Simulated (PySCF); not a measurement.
# C$_{3}$H$_{5}$BF$_{2}$Si (SMILES FB(F)C#CC[SiH3]): what the fields show

```xyz
12

F     3.4265    0.8457    1.7926
B     2.8763    0.8430    0.5892
F     3.5706    1.5024   -0.3242
C     1.5768    0.1546    0.2876
C     0.5393   -0.4161    0.0402
C    -0.7083   -1.0517   -0.2415
Si   -2.1711    0.1563    0.0694
H    -0.8175   -1.9315    0.3950
H    -0.7194   -1.3825   -1.2816
H    -3.3903   -0.5861   -0.2599
H    -2.0178    1.3168   -0.8052
H    -2.1638    0.5482    1.4771
```

Geometry: GFN2-xTB.

Theory: PBE0/def2-SVPD, SCF density, gas phase in PySCF 2.14.0.

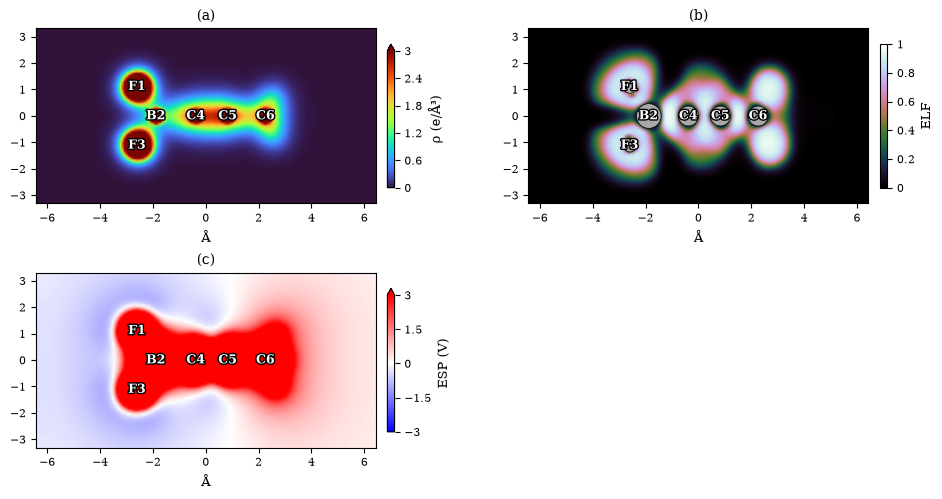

Figure 1. (a) electron density; (b) electron localisation function; (c) molecular electrostatic potential on the plane of atoms F3, B2 and C4. Grey discs cover the atomic cores in the ELF map.

Q: What do the fields say about this system?

A: The plane passes through F, B and C nuclei.
C–C (1.21 Å): ρ is about 2.7 e/Å³ halfway; the ELF peaks at about 0.85 between the atoms; a short, multiple covalent bond.
B–F (1.32 Å): the density is about 2.2 e/Å³ at the midpoint; the ELF peaks at about 0.85 between the atoms (a polar covalent bond).
C–B (1.50 Å): the density is about 1.5 e/Å³ at the midpoint; the ELF peaks at about 0.95 between the atoms (a covalent bond).
The ELF also peaks beside F3 and F1, away from the bonds: lone-pair regions.
In this plane, outside the dense part of the molecule, the potential is most negative (−0.9 V) near F1 and F3.

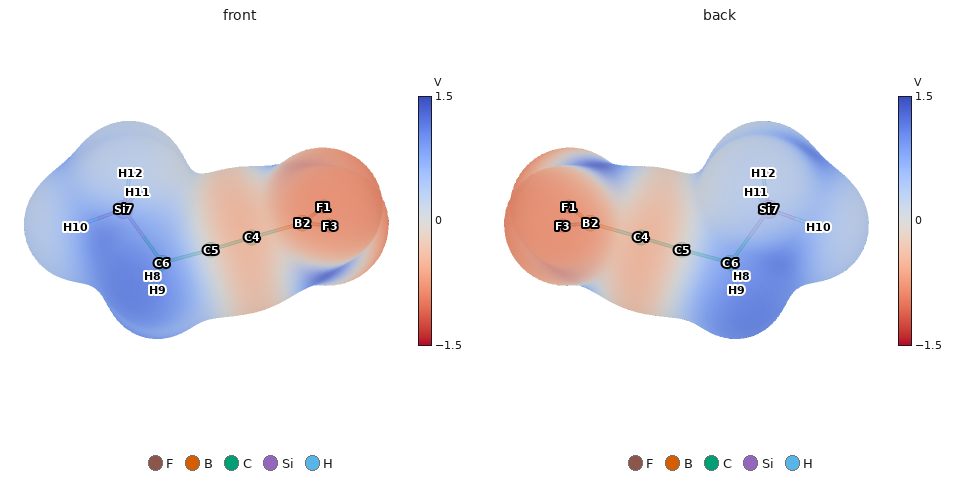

Figure 2. The molecular electrostatic potential painted on the density surface at 0.001 e/bohr³, seen from the front and from behind; the colour scale runs from red (negative) to blue (positive).

Q: Describe the electrostatic potential map.

A: The most negative region (about −0.8 V) lies over F1 and F3, the most positive (about +1.1 V) over B2, Si7, H8 and H9.

Q: How polar is the molecule by this calculation?

A: Its dipole moment is 3.74 D.

Timing: the TDDFT PBE0/def2-SVPD run behind this (12 atoms in its input) needed 97 s (wall time) on one thread of Intel Xeon at 2.5 GHz, with a peak memory of 0.75 GiB. The host was shared, so the time is rough.
